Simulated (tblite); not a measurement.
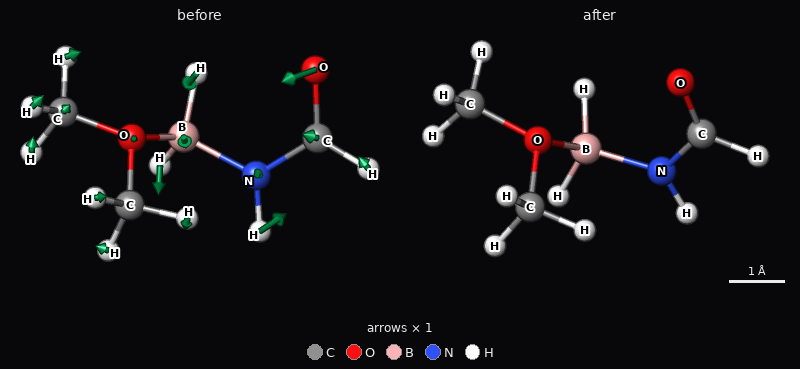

The structure of C3H10BNO2 before (left) and after (right) a relaxation, at one scale. The green arrows give the displacements, at their true length.

Style: ball-and-stick. Shown at a tilt.

Theory: GFN2-xTB geometry optimisation, gas phase (tblite). 

What changed between the two?

Answer. The largest move after the best rigid fit is that of an O atom, 0.89 Å. By element the largest moves are O 0.89 Å, H 0.72 Å, B 0.37 Å, C 0.35 Å, N 0.20 Å. Near-neighbour distances that change, for instance: B–O 1.467 → 1.642 Å, C–N 1.421 → 1.339 Å, C–O 1.275 → 1.210 Å, C–H 1.128 → 1.093 Å. Bond angles that change, for instance: O–B–N 112.4° → 104.3°, H–B–H 108.2° → 115.9°, N–C–H 119.7° → 112.9°. Among other motions, groups turn about B–N by about 40°, B–O by about 20°. Over 97 geometry steps the energy falls by 86.6 kJ/mol. Cost: 0.41 s on 1 thread of Arm Neoverse V2, on a shared host.
